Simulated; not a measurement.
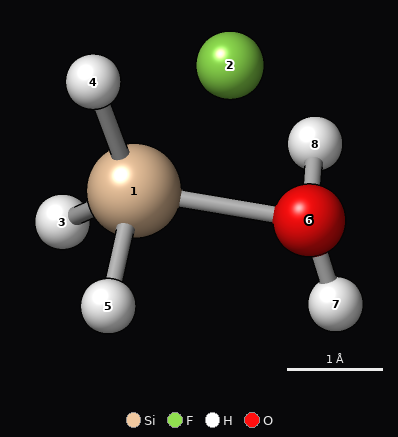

Fig. 1: The structure as given in the input (ball-and-stick view, seen at a tilt; atoms are numbered from 1 in the order of the input). Bond lengths as drawn: H–O 0.98 to 1.11 Å, H–Si 1.49 to 1.52 Å and O–Si 1.87 Å.

**Molecular dynamics, with input and output: SiH5OF (part 1 of 4)**

SiH5OF, computed with RKS PBE-D4/def2-mTZVP.

It belongs to a series of runs on one base structure; here: dynamics from the highest image of the converged band. Figures and captions count atoms from 1; the log counts them from 0 in places.

**The program's output**
```
Engine: dft, aarch64-unknown-linux-gnu
Functional definition: PBE
  parameter kappa = 0.804
  parameter beta = 0.06672455060314922
  exchange = pbe_x(kappa = kappa, mu = beta*pi^2/3)
  correlation = pbe_c(beta = beta)
729 factors; their error is unknown
mean field evaluation 1: about -12710.4609 eV, gradient 6.0e1 eV
mean field evaluation 2: about -12693.5370 eV, gradient 1.2e2 eV
mean field evaluation 4: about -12716.0179 eV, gradient 2.1e0 eV
mean field evaluation 8: about -12716.0294 eV, gradient 2.8e-1 eV
mean field evaluation 16: about -12716.0172 eV, gradient 2.3e-5 eV
mean field -12716.01720359 eV, -467.3050130058 hartree, gradient 2.3e-5 eV, S^2 0.000000; 0 other end points of the search recorded, 0 dependent functions left out
the calculation of the forces begins
reference -12716.01723773 eV, -467.3050142604 hartree; 18, 18 occupied and 62, 62 virtual orbitals, 729 factors
md step     0: t =     0.00 fs  T =   100.0 K  F+E_penalty+E_count = -12716.11855202 eV  E_kin = 0.077556 eV  conserved = -12716.04099602 eV  (26 SCF iters)
these checks for a lower state are left out or cut short: starts, cluster_reference, orbital_swaps, neighbouring_geometries, increment
729 factors; their error is unknown
mean field -12716.01564000 eV, -467.3049555449 hartree, gradient 1.1e-5 eV, S^2 0.000000; 0 other end points of the search recorded, 0 dependent functions left out
the calculation of the forces begins
reference -12716.01567414 eV, -467.3049567998 hartree; 18, 18 occupied and 62, 62 virtual orbitals, 729 factors
md step     1: t =     0.50 fs  T =    98.0 K  F+E_penalty+E_count = -12716.11695717 eV  E_kin = 0.075986 eV  conserved = -12716.04097099 eV  (30 SCF iters)
[... from here on the SCF iterations and repeated set-up lines of each step are left out, up to the last step ...]
md step     2: t =     1.00 fs  T =    92.3 K  F+E_penalty+E_count = -12716.11249319 eV  E_kin = 0.071588 eV  conserved = -12716.04090557 eV  (30 SCF iters)
md step     3: t =     1.50 fs  T =    84.3 K  F+E_penalty+E_count = -12716.10617894 eV  E_kin = 0.065357 eV  conserved = -12716.04082145 eV  (30 SCF iters)
md step     4: t =     2.00 fs  T =    75.5 K  F+E_penalty+E_count = -12716.09932669 eV  E_kin = 0.058581 eV  conserved = -12716.04074591 eV  (30 SCF iters)
md step     5: t =     2.50 fs  T =    67.6 K  F+E_penalty+E_count = -12716.09312066 eV  E_kin = 0.052421 eV  conserved = -12716.04069941 eV  (30 SCF iters)
md step     6: t =     3.00 fs  T =    61.4 K  F+E_penalty+E_count = -12716.08830060 eV  E_kin = 0.047614 eV  conserved = -12716.04068668 eV  (30 SCF iters)
md step     7: t =     3.50 fs  T =    57.2 K  F+E_penalty+E_count = -12716.08508371 eV  E_kin = 0.044386 eV  conserved = -12716.04069743 eV  (30 SCF iters)
md step     8: t =     4.00 fs  T =    54.9 K  F+E_penalty+E_count = -12716.08331670 eV  E_kin = 0.042601 eV  conserved = -12716.04071536 eV  (30 SCF iters)
md step     9: t =     4.50 fs  T =    54.1 K  F+E_penalty+E_count = -12716.08272312 eV  E_kin = 0.041995 eV  conserved = -12716.04072861 eV  (30 SCF iters)
md step    10: t =     5.00 fs  T =    54.6 K  F+E_penalty+E_count = -12716.08308775 eV  E_kin = 0.042353 eV  conserved = -12716.04073523 eV  (30 SCF iters)
md step    11: t =     5.50 fs  T =    56.2 K  F+E_penalty+E_count = -12716.08429305 eV  E_kin = 0.043551 eV  conserved = -12716.04074166 eV  (29 SCF iters)
md step    12: t =     6.00 fs  T =    58.6 K  F+E_penalty+E_count = -12716.08622569 eV  E_kin = 0.045469 eV  conserved = -12716.04075703 eV  (30 SCF iters)
md step    13: t =     6.50 fs  T =    61.7 K  F+E_penalty+E_count = -12716.08863569 eV  E_kin = 0.047848 eV  conserved = -12716.04078770 eV  (30 SCF iters)
md step    14: t =     7.00 fs  T =    64.7 K  F+E_penalty+E_count = -12716.09103780 eV  E_kin = 0.050204 eV  conserved = -12716.04083338 eV  (30 SCF iters)
md step    15: t =     7.50 fs  T =    66.8 K  F+E_penalty+E_count = -12716.09271780 eV  E_kin = 0.051832 eV  conserved = -12716.04088565 eV  (30 SCF iters)
md step    16: t =     8.00 fs  T =    67.0 K  F+E_penalty+E_count = -12716.09286570 eV  E_kin = 0.051936 eV  conserved = -12716.04092951 eV  (30 SCF iters)
md step    17: t =     8.50 fs  T =    64.3 K  F+E_penalty+E_count = -12716.09081256 eV  E_kin = 0.049865 eV  conserved = -12716.04094730 eV  (27 SCF iters)
md step    18: t =     9.00 fs  T =    58.5 K  F+E_penalty+E_count = -12716.08630627 eV  E_kin = 0.045381 eV  conserved = -12716.04092514 eV  (30 SCF iters)
md step    19: t =     9.50 fs  T =    50.1 K  F+E_penalty+E_count = -12716.07972375 eV  E_kin = 0.038864 eV  conserved = -12716.04086021 eV  (30 SCF iters)
md step    20: t =    10.00 fs  T =    40.4 K  F+E_penalty+E_count = -12716.07210635 eV  E_kin = 0.031341 eV  conserved = -12716.04076578 eV  (30 SCF iters)
md step    21: t =    10.50 fs  T =    31.3 K  F+E_penalty+E_count = -12716.06494545 eV  E_kin = 0.024276 eV  conserved = -12716.04066939 eV  (30 SCF iters)
md step    22: t =    11.00 fs  T =    24.7 K  F+E_penalty+E_count = -12716.05975054 eV  E_kin = 0.019147 eV  conserved = -12716.04060343 eV  (23 SCF iters)
md step    23: t =    11.50 fs  T =    21.9 K  F+E_penalty+E_count = -12716.05755383 eV  E_kin = 0.016964 eV  conserved = -12716.04058956 eV  (23 SCF iters)
md step    24: t =    12.00 fs  T =    23.1 K  F+E_penalty+E_count = -12716.05857548 eV  E_kin = 0.017946 eV  conserved = -12716.04062918 eV  (22 SCF iters)
md step    25: t =    12.50 fs  T =    27.7 K  F+E_penalty+E_count = -12716.06220223 eV  E_kin = 0.021499 eV  conserved = -12716.04070349 eV  (30 SCF iters)
md step    26: t =    13.00 fs  T =    34.2 K  F+E_penalty+E_count = -12716.06727363 eV  E_kin = 0.026489 eV  conserved = -12716.04078439 eV  (30 SCF iters)
md step    27: t =    13.50 fs  T =    40.8 K  F+E_penalty+E_count = -12716.07251409 eV  E_kin = 0.031666 eV  conserved = -12716.04084771 eV  (30 SCF iters)
md step    28: t =    14.00 fs  T =    46.5 K  F+E_penalty+E_count = -12716.07690899 eV  E_kin = 0.036027 eV  conserved = -12716.04088197 eV  (30 SCF iters)
md step    29: t =    14.50 fs  T =    50.3 K  F+E_penalty+E_count = -12716.07989260 eV  E_kin = 0.039004 eV  conserved = -12716.04088835 eV  (29 SCF iters)
md step    30: t =    15.00 fs  T =    52.2 K  F+E_penalty+E_count = -12716.08133466 eV  E_kin = 0.040458 eV  conserved = -12716.04087666 eV  (29 SCF iters)
md step    31: t =    15.50 fs  T =    52.3 K  F+E_penalty+E_count = -12716.08139235 eV  E_kin = 0.040534 eV  conserved = -12716.04085879 eV  (29 SCF iters)
md step    32: t =    16.00 fs  T =    50.9 K  F+E_penalty+E_count = -12716.08032665 eV  E_kin = 0.039483 eV  conserved = -12716.04084360 eV  (29 SCF iters)
md step    33: t =    16.50 fs  T =    48.4 K  F+E_penalty+E_count = -12716.07836607 eV  E_kin = 0.037533 eV  conserved = -12716.04083342 eV  (29 SCF iters)
md step    34: t =    17.00 fs  T =    44.9 K  F+E_penalty+E_count = -12716.07566866 eV  E_kin = 0.034844 eV  conserved = -12716.04082424 eV  (29 SCF iters)
md step    35: t =    17.50 fs  T =    40.7 K  F+E_penalty+E_count = -12716.07238669 eV  E_kin = 0.031579 eV  conserved = -12716.04080759 eV  (29 SCF iters)
md step    36: t =    18.00 fs  T =    36.1 K  F+E_penalty+E_count = -12716.06879800 eV  E_kin = 0.028022 eV  conserved = -12716.04077553 eV  (27 SCF iters)
md step    37: t =    18.50 fs  T =    31.8 K  F+E_penalty+E_count = -12716.06542478 eV  E_kin = 0.024698 eV  conserved = -12716.04072673 eV  (29 SCF iters)
md step    38: t =    19.00 fs  T =    28.8 K  F+E_penalty+E_count = -12716.06304535 eV  E_kin = 0.022374 eV  conserved = -12716.04067107 eV  (29 SCF iters)
md step    39: t =    19.50 fs  T =    28.2 K  F+E_penalty+E_count = -12716.06253398 eV  E_kin = 0.021906 eV  conserved = -12716.04062827 eV  (29 SCF iters)
md step    40: t =    20.00 fs  T =    30.9 K  F+E_penalty+E_count = -12716.06455328 eV  E_kin = 0.023934 eV  conserved = -12716.04061961 eV  (29 SCF iters)
md step    41: t =    20.50 fs  T =    36.8 K  F+E_penalty+E_count = -12716.06922916 eV  E_kin = 0.028573 eV  conserved = -12716.04065592 eV  (29 SCF iters)
md step    42: t =    21.00 fs  T =    45.5 K  F+E_penalty+E_count = -12716.07598859 eV  E_kin = 0.035259 eV  conserved = -12716.04072996 eV  (29 SCF iters)
md step    43: t =    21.50 fs  T =    55.3 K  F+E_penalty+E_count = -12716.08367351 eV  E_kin = 0.042855 eV  conserved = -12716.04081881 eV  (29 SCF iters)
md step    44: t =    22.00 fs  T =    64.5 K  F+E_penalty+E_count = -12716.09089531 eV  E_kin = 0.050001 eV  conserved = -12716.04089464 eV  (29 SCF iters)
md step    45: t =    22.50 fs  T =    71.6 K  F+E_penalty+E_count = -12716.09646709 eV  E_kin = 0.055530 eV  conserved = -12716.04093666 eV  (29 SCF iters)
md step    46: t =    23.00 fs  T =    75.8 K  F+E_penalty+E_count = -12716.09973099 eV  E_kin = 0.058793 eV  conserved = -12716.04093754 eV  (29 SCF iters)
md step    47: t =    23.50 fs  T =    77.1 K  F+E_penalty+E_count = -12716.10067750 eV  E_kin = 0.059775 eV  conserved = -12716.04090299 eV  (29 SCF iters)
md step    48: t =    24.00 fs  T =    76.1 K  F+E_penalty+E_count = -12716.09985977 eV  E_kin = 0.059013 eV  conserved = -12716.04084680 eV  (29 SCF iters)
md step    49: t =    24.50 fs  T =    74.0 K  F+E_penalty+E_count = -12716.09817534 eV  E_kin = 0.057390 eV  conserved = -12716.04078544 eV  (29 SCF iters)
md step    50: t =    25.00 fs  T =    72.0 K  F+E_penalty+E_count = -12716.09660437 eV  E_kin = 0.055871 eV  conserved = -12716.04073329 eV  (29 SCF iters)
md step    51: t =    25.50 fs  T =    71.3 K  F+E_penalty+E_count = -12716.09598028 eV  E_kin = 0.055281 eV  conserved = -12716.04069942 eV  (29 SCF iters)
md step    52: t =    26.00 fs  T =    72.4 K  F+E_penalty+E_count = -12716.09684656 eV  E_kin = 0.056161 eV  conserved = -12716.04068596 eV  (29 SCF iters)
md step    53: t =    26.50 fs  T =    75.7 K  F+E_penalty+E_count = -12716.09942652 eV  E_kin = 0.058739 eV  conserved = -12716.04068798 eV  (29 SCF iters)
md step    54: t =    27.00 fs  T =    81.2 K  F+E_penalty+E_count = -12716.10370185 eV  E_kin = 0.063005 eV  conserved = -12716.04069683 eV  (29 SCF iters)
md step    55: t =    27.50 fs  T =    88.8 K  F+E_penalty+E_count = -12716.10954841 eV  E_kin = 0.068843 eV  conserved = -12716.04070494 eV  (27 SCF iters)
md step    56: t =    28.00 fs  T =    98.2 K  F+E_penalty+E_count = -12716.11684712 eV  E_kin = 0.076136 eV  conserved = -12716.04071151 eV  (30 SCF iters)
md step    57: t =    28.50 fs  T =   109.3 K  F+E_penalty+E_count = -12716.12548953 eV  E_kin = 0.084766 eV  conserved = -12716.04072377 eV  (30 SCF iters)
md step    58: t =    29.00 fs  T =   121.9 K  F+E_penalty+E_count = -12716.13526611 eV  E_kin = 0.094515 eV  conserved = -12716.04075153 eV  (30 SCF iters)
md step    59: t =    29.50 fs  T =   135.3 K  F+E_penalty+E_count = -12716.14572238 eV  E_kin = 0.104925 eV  conserved = -12716.04079780 eV  (30 SCF iters)
md step    60: t =    30.00 fs  T =   148.6 K  F+E_penalty+E_count = -12716.15612036 eV  E_kin = 0.115267 eV  conserved = -12716.04085320 eV  (30 SCF iters)
md step    61: t =    30.50 fs  T =   160.8 K  F+E_penalty+E_count = -12716.16558815 eV  E_kin = 0.124690 eV  conserved = -12716.04089841 eV  (30 SCF iters)
md step    62: t =    31.00 fs  T =   170.8 K  F+E_penalty+E_count = -12716.17341475 eV  E_kin = 0.132499 eV  conserved = -12716.04091530 eV  (30 SCF iters)
md step    63: t =    31.50 fs  T =   178.5 K  F+E_penalty+E_count = -12716.17933741 eV  E_kin = 0.138442 eV  conserved = -12716.04089514 eV  (30 SCF iters)
md step    64: t =    32.00 fs  T =   184.2 K  F+E_penalty+E_count = -12716.18367782 eV  E_kin = 0.142835 eV  conserved = -12716.04084326 eV  (30 SCF iters)
md step    65: t =    32.50 fs  T =   188.9 K  F+E_penalty+E_count = -12716.18726404 eV  E_kin = 0.146489 eV  conserved = -12716.04077531 eV  (30 SCF iters)
md step    66: t =    33.00 fs  T =   194.0 K  F+E_penalty+E_count = -12716.19118525 eV  E_kin = 0.150474 eV  conserved = -12716.04071097 eV  (30 SCF iters)
md step    67: t =    33.50 fs  T =   200.9 K  F+E_penalty+E_count = -12716.19648081 eV  E_kin = 0.155814 eV  conserved = -12716.04066710 eV  (30 SCF iters)
md step    68: t =    34.00 fs  T =   210.5 K  F+E_penalty+E_count = -12716.20386999 eV  E_kin = 0.163217 eV  conserved = -12716.04065331 eV  (30 SCF iters)
md step    69: t =    34.50 fs  T =   223.0 K  F+E_penalty+E_count = -12716.21359652 eV  E_kin = 0.172927 eV  conserved = -12716.04066996 eV  (30 SCF iters)
md step    70: t =    35.00 fs  T =   238.2 K  F+E_penalty+E_count = -12716.22542171 eV  E_kin = 0.184713 eV  conserved = -12716.04070849 eV  (30 SCF iters)
md step    71: t =    35.50 fs  T =   255.3 K  F+E_penalty+E_count = -12716.23875908 eV  E_kin = 0.198005 eV  conserved = -12716.04075455 eV  (30 SCF iters)
md step    72: t =    36.00 fs  T =   273.5 K  F+E_penalty+E_count = -12716.25290112 eV  E_kin = 0.212108 eV  conserved = -12716.04079323 eV  (30 SCF iters)
md step    73: t =    36.50 fs  T =   292.0 K  F+E_penalty+E_count = -12716.26725220 eV  E_kin = 0.226437 eV  conserved = -12716.04081560 eV  (29 SCF iters)
md step    74: t =    37.00 fs  T =   310.3 K  F+E_penalty+E_count = -12716.28146618 eV  E_kin = 0.240643 eV  conserved = -12716.04082331 eV  (27 SCF iters)
md step    75: t =    37.50 fs  T =   328.3 K  F+E_penalty+E_count = -12716.29542079 eV  E_kin = 0.254593 eV  conserved = -12716.04082755 eV  (30 SCF iters)
md step    76: t =    38.00 fs  T =   345.8 K  F+E_penalty+E_count = -12716.30904954 eV  E_kin = 0.268208 eV  conserved = -12716.04084104 eV  (30 SCF iters)
md step    77: t =    38.50 fs  T =   362.7 K  F+E_penalty+E_count = -12716.32215287 eV  E_kin = 0.281285 eV  conserved = -12716.04086756 eV  (30 SCF iters)
md step    78: t =    39.00 fs  T =   378.4 K  F+E_penalty+E_count = -12716.33434368 eV  E_kin = 0.293446 eV  conserved = -12716.04089721 eV  (30 SCF iters)
md step    79: t =    39.50 fs  T =   392.3 K  F+E_penalty+E_count = -12716.34519849 eV  E_kin = 0.304287 eV  conserved = -12716.04091154 eV  (30 SCF iters)
md step    80: t =    40.00 fs  T =   404.4 K  F+E_penalty+E_count = -12716.35453729 eV  E_kin = 0.313642 eV  conserved = -12716.04089506 eV  (30 SCF iters)
md step    81: t =    40.50 fs  T =   414.9 K  F+E_penalty+E_count = -12716.36265592 eV  E_kin = 0.321810 eV  conserved = -12716.04084584 eV  (30 SCF iters)
md step    82: t =    41.00 fs  T =   425.0 K  F+E_penalty+E_count = -12716.37035605 eV  E_kin = 0.329579 eV  conserved = -12716.04077715 eV  (29 SCF iters, 3 dispersion substeps)
md step    83: t =    41.50 fs  T =   435.8 K  F+E_penalty+E_count = -12716.37873965 eV  E_kin = 0.338028 eV  conserved = -12716.04071202 eV  (29 SCF iters, 3 dispersion substeps)
md step    84: t =    42.00 fs  T =   448.9 K  F+E_penalty+E_count = -12716.38885386 eV  E_kin = 0.348181 eV  conserved = -12716.04067294 eV  (30 SCF iters, 3 dispersion substeps)
md step    85: t =    42.50 fs  T =   465.0 K  F+E_penalty+E_count = -12716.40133518 eV  E_kin = 0.360661 eV  conserved = -12716.04067410 eV  (29 SCF iters, 3 dispersion substeps)
md step    86: t =    43.00 fs  T =   484.1 K  F+E_penalty+E_count = -12716.41618234 eV  E_kin = 0.375465 eV  conserved = -12716.04071685 eV  (29 SCF iters, 3 dispersion substeps)
md step    87: t =    43.50 fs  T =   505.4 K  F+E_penalty+E_count = -12716.43273105 eV  E_kin = 0.391941 eV  conserved = -12716.04078962 eV  (29 SCF iters, 3 dispersion substeps)
md step    88: t =    44.00 fs  T =   527.3 K  F+E_penalty+E_count = -12716.44983449 eV  E_kin = 0.408963 eV  conserved = -12716.04087115 eV  (29 SCF iters, 3 dispersion substeps)
md step    89: t =    44.50 fs  T =   548.3 K  F+E_penalty+E_count = -12716.46619659 eV  E_kin = 0.425260 eV  conserved = -12716.04093693 eV  (29 SCF iters, 3 dispersion substeps)
md step    90: t =    45.00 fs  T =   567.1 K  F+E_penalty+E_count = -12716.48075902 eV  E_kin = 0.439792 eV  conserved = -12716.04096679 eV  (29 SCF iters, 3 dispersion substeps)
md step    91: t =    45.50 fs  T =   582.9 K  F+E_penalty+E_count = -12716.49301729 eV  E_kin = 0.452064 eV  conserved = -12716.04095325 eV  (29 SCF iters, 3 dispersion substeps)
md step    92: t =    46.00 fs  T =   596.0 K  F+E_penalty+E_count = -12716.50314223 eV  E_kin = 0.462237 eV  conserved = -12716.04090517 eV  (30 SCF iters, 3 dispersion substeps)
md step    93: t =    46.50 fs  T =   607.3 K  F+E_penalty+E_count = -12716.51184469 eV  E_kin = 0.470999 eV  conserved = -12716.04084522 eV  (27 SCF iters, 3 dispersion substeps)
md step    94: t =    47.00 fs  T =   617.9 K  F+E_penalty+E_count = -12716.52003039 eV  E_kin = 0.479231 eV  conserved = -12716.04079930 eV  (29 SCF iters, 3 dispersion substeps)
md step    95: t =    47.50 fs  T =   628.7 K  F+E_penalty+E_count = -12716.52840939 eV  E_kin = 0.487627 eV  conserved = -12716.04078283 eV  (30 SCF iters, 3 dispersion substeps)
md step    96: t =    48.00 fs  T =   640.1 K  F+E_penalty+E_count = -12716.53726141 eV  E_kin = 0.496468 eV  conserved = -12716.04079354 eV  (30 SCF iters, 3 dispersion substeps)
md step    97: t =    48.50 fs  T =   652.0 K  F+E_penalty+E_count = -12716.54646577 eV  E_kin = 0.505651 eV  conserved = -12716.04081510 eV  (28 SCF iters, 3 dispersion substeps)
md step    98: t =    49.00 fs  T =   663.9 K  F+E_penalty+E_count = -12716.55574298 eV  E_kin = 0.514915 eV  conserved = -12716.04082844 eV  (29 SCF iters, 3 dispersion substeps)
md step    99: t =    49.50 fs  T =   675.8 K  F+E_penalty+E_count = -12716.56493931 eV  E_kin = 0.524116 eV  conserved = -12716.04082282 eV  (30 SCF iters, 3 dispersion substeps)
md step   100: t =    50.00 fs  T =   687.7 K  F+E_penalty+E_count = -12716.57418801 eV  E_kin = 0.533388 eV  conserved = -12716.04080027 eV  (29 SCF iters, 3 dispersion substeps)
md step   101: t =    50.50 fs  T =   700.3 K  F+E_penalty+E_count = -12716.58387553 eV  E_kin = 0.543102 eV  conserved = -12716.04077316 eV  (29 SCF iters, 3 dispersion substeps)
md step   102: t =    51.00 fs  T =   713.9 K  F+E_penalty+E_count = -12716.59444827 eV  E_kin = 0.553691 eV  conserved = -12716.04075747 eV  (30 SCF iters, 3 dispersion substeps)
md step   103: t =    51.50 fs  T =   729.0 K  F+E_penalty+E_count = -12716.60616070 eV  E_kin = 0.565395 eV  conserved = -12716.04076595 eV  (28 SCF iters, 3 dispersion substeps)
md step   104: t =    52.00 fs  T =   745.4 K  F+E_penalty+E_count = -12716.61887551 eV  E_kin = 0.578073 eV  conserved = -12716.04080255 eV  (29 SCF iters, 3 dispersion substeps)
md step   105: t =    52.50 fs  T =   762.2 K  F+E_penalty+E_count = -12716.63200229 eV  E_kin = 0.591142 eV  conserved = -12716.04086000 eV  (30 SCF iters, 3 dispersion substeps)
md step   106: t =    53.00 fs  T =   778.4 K  F+E_penalty+E_count = -12716.64461440 eV  E_kin = 0.603693 eV  conserved = -12716.04092096 eV  (30 SCF iters, 3 dispersion substeps)
md step   107: t =    53.50 fs  T =   792.7 K  F+E_penalty+E_count = -12716.65572533 eV  E_kin = 0.614762 eV  conserved = -12716.04096291 eV  (29 SCF iters, 3 dispersion substeps)
md step   108: t =    54.00 fs  T =   804.2 K  F+E_penalty+E_count = -12716.66464233 eV  E_kin = 0.623676 eV  conserved = -12716.04096679 eV  (30 SCF iters, 3 dispersion substeps)
md step   109: t =    54.50 fs  T =   812.7 K  F+E_penalty+E_count = -12716.67126189 eV  E_kin = 0.630335 eV  conserved = -12716.04092657 eV  (29 SCF iters, 3 dispersion substeps)
md step   110: t =    55.00 fs  T =   819.2 K  F+E_penalty+E_count = -12716.67616236 eV  E_kin = 0.635308 eV  conserved = -12716.04085462 eV  (29 SCF iters, 3 dispersion substeps)
md step   111: t =    55.50 fs  T =   824.7 K  F+E_penalty+E_count = -12716.68041630 eV  E_kin = 0.639638 eV  conserved = -12716.04077797 eV  (28 SCF iters, 3 dispersion substeps)
md step   112: t =    56.00 fs  T =   831.0 K  F+E_penalty+E_count = -12716.68517999 eV  E_kin = 0.644454 eV  conserved = -12716.04072585 eV  (27 SCF iters, 3 dispersion substeps)
md step   113: t =    56.50 fs  T =   838.8 K  F+E_penalty+E_count = -12716.69124866 eV  E_kin = 0.650533 eV  conserved = -12716.04071553 eV  (28 SCF iters, 3 dispersion substeps)
```

Run time: the PBE-D4/def2-mTZVP dynamics run behind this (8 atoms in its input) took 6.3 min (wall time) on one thread of Arm Neoverse V1, with a peak memory of 0.12 GiB. Command: `dft run input.yaml --threads 1 --pin off --max-ram 2048MiB --backend cpu --events-out ev --progress --plain --runs-dir out`. The host was shared with other jobs. The program was a development build.
